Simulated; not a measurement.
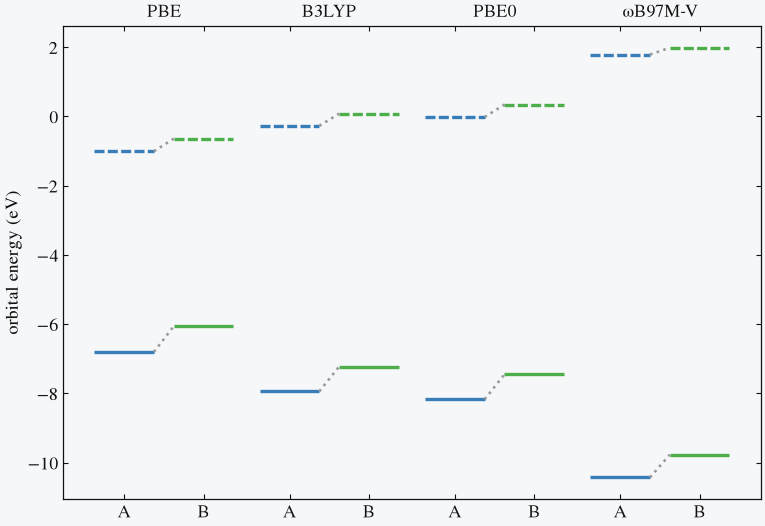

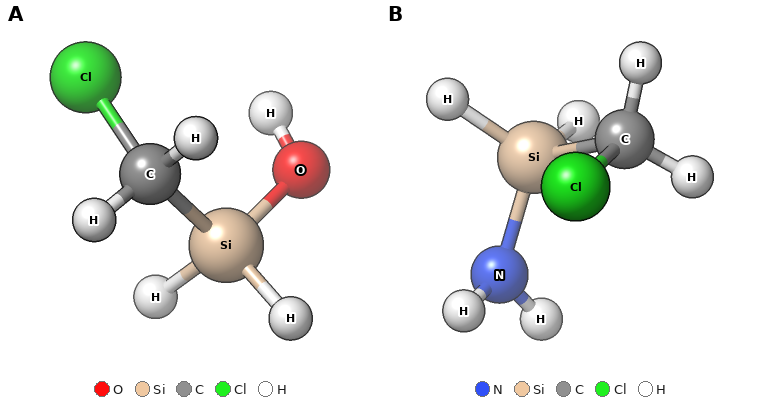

One change: A, CH₅ClOSi (SMILES O[SiH2]CCl), becomes B, CH₆ClNSi (SMILES N[SiH2]CCl). OH on Si is replaced by NH₂. HOMO (solid) and LUMO (dashed) computed in def2-TZVPP at PBE0-D4/def2-TZVP geometries, both minima by their frequencies, gas phase. Empty levels above zero depend strongly on the basis.

What does the change do to HOMO and LUMO?

PBE: the HOMO rises by 0.74 eV, the LUMO rises by 0.37 eV, and the separation goes from 5.80 to 5.42 eV. B3LYP: the HOMO rises by 0.72 eV, the LUMO rises by 0.35 eV, and the separation goes from 7.67 to 7.31 eV. PBE0: the HOMO rises by 0.72 eV, the LUMO rises by 0.36 eV, and the separation goes from 8.15 to 7.79 eV. ωB97M-V: the HOMO rises by 0.66 eV, the LUMO rises by 0.20 eV, and the separation goes from 12.21 to 11.75 eV.

Do the functionals agree on the effect?

They agree on the direction for both levels; the HOMO shift lies between 0.66 and 0.74 eV and the LUMO shift between 0.20 and 0.37 eV, while the separations themselves differ by up to 6.4 eV between functionals.

Caveats: one conformer of each flexible molecule.
